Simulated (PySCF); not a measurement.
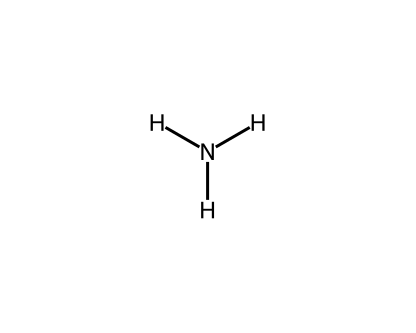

The drawing above gives the connectivity. The geometry was computed by an optimisation with PBE0-D3(BJ)/def2-SVP. No frequency run is at hand to confirm it as a minimum.

Describe the 3D structure.

It has 4 atoms: 1 nitrogen and 3 hydrogen (NH3). As SMILES it reads `N`. The point group is C3v. Coordination: 1 N trigonal pyramidal.

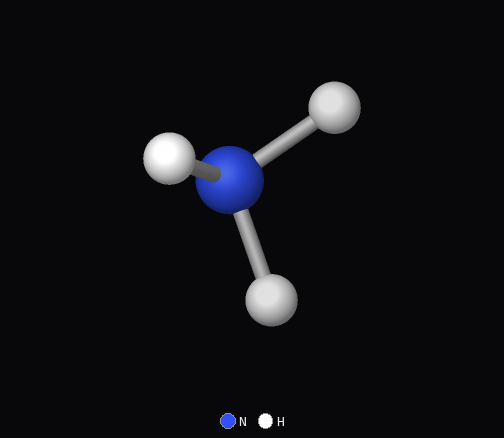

Time and hardware: the PBE0-D3(BJ)/def2-SVP geometry optimisation behind this (4 atoms in its input) took 1.1 s (wall time) on one thread of Arm Neoverse V2, with a peak memory of 0.23 GiB. The host was shared, so the time is rough.
